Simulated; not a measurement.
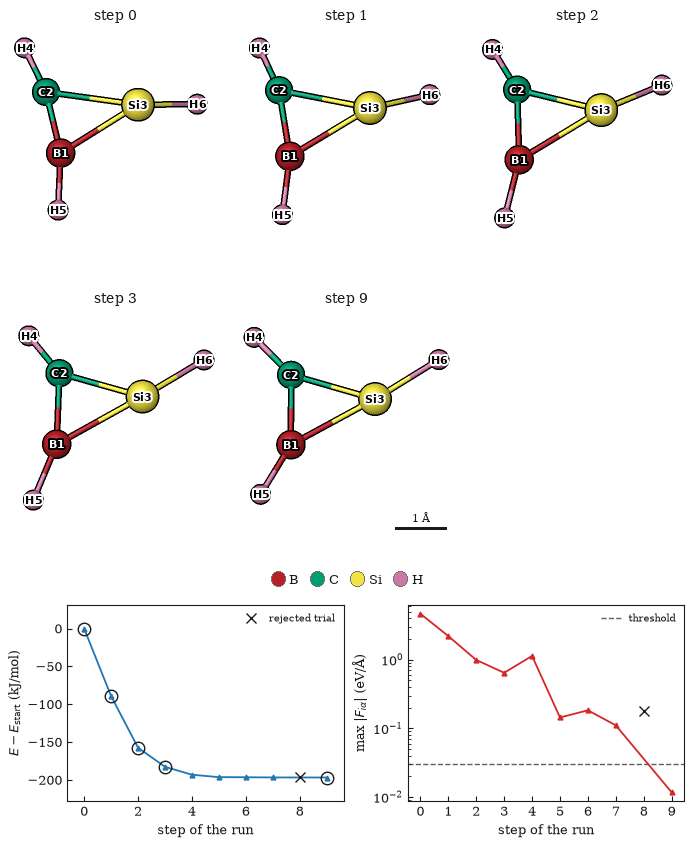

Frames of a relaxation of CH3BSi, marked on the history of the run. The picture is a ball-and-stick view, seen at a tilt.

Theory: RKS PBE-D4/def2-SVP. (force threshold 0.03 eV/Å; at most 250 steps)

Describe the path.

Answer. The largest move after the best rigid fit is that of H6, 0.62 Å. By element the largest moves are H 0.62 Å, Si 0.55 Å, C 0.28 Å, B 0.17 Å. Some distances before and after: C2–Si3 2.003 → 1.763 Å, B1–C2 1.351 → 1.490 Å, B1–Si3 1.834 → 1.921 Å, B1–H5 1.150 → 1.207 Å. Among the angles between lasting bonds that change: B1–Si3–H6 125.8° → 176.7°, B1–C2–H4 168.3° → 137.9°, Si3–B1–H5 122.3° → 149.2°. After 8 accepted moves (9 points after the start) the energy has fallen by 196.7 kJ/mol. Largest force component: 4.7 eV/Å at the start, 0.012 eV/Å at the end. The line search rejected the trial step at point 8 of the run, counted from 0. Cost: 8.5 s on 2 threads of Arm Neoverse V2, with other jobs on the host. From step 0 to 1: H6 moves most (0.20 Å), energy −89.2 kJ/mol. From step 1 to 2: H atoms move most (0.20 Å), energy −68.1 kJ/mol. From step 2 to 3: H6 moves most (0.20 Å), energy −25.2 kJ/mol. From step 3 to 9: Si3 moves most (0.23 Å), energy −14.2 kJ/mol.
